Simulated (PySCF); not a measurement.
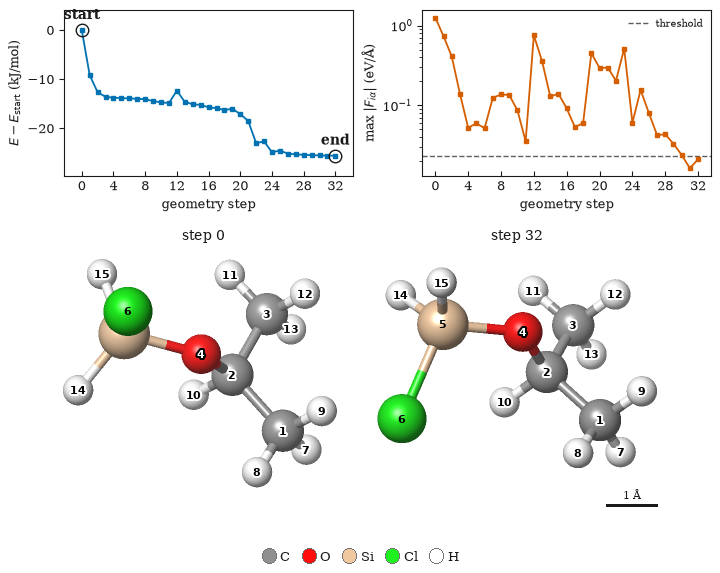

First and last geometry of a relaxation of C3H9ClOSi, with the history of the run. The picture is a ball-and-stick view, seen at a tilt.

The start comes from GFN2-xTB.

Theory: PBE0-D3(BJ)/def2-SVP geometry optimisation, gas phase in PySCF 2.14.0, density-fitted response routines. 

### What do the curves and the structures tell?

It converged. Over 32 geometry steps the energy falls by 25.6 kJ/mol. The largest force component goes from 1.3 to 0.021 eV/Å. The atom that moves furthest after the best rigid fit is Cl6 (2.67 Å). Largest moves by element: Cl 2.67 Å, H 2.15 Å, O 0.47 Å, C 0.43 Å, Si 0.24 Å. Some distances before and after: Si5–Cl6 1.995 → 2.073 Å, O4–Si5 1.609 → 1.646 Å, Si5–H14 1.461 → 1.489 Å, Si5–H15 1.462 → 1.481 Å. Bond angles that change, for instance: O4–Si5–Cl6 102.4° → 110.2°, C2–O4–Si5 131.2° → 125.2°, O4–Si5–H15 112.6° → 106.9°. Among other motions, groups turn about O4–Si5 by about 125°.

Cost: the PBE0-D3(BJ)/def2-SVP geometry optimisation behind this (15 atoms in its input) needed 4.2 min on one thread (processor not recorded).
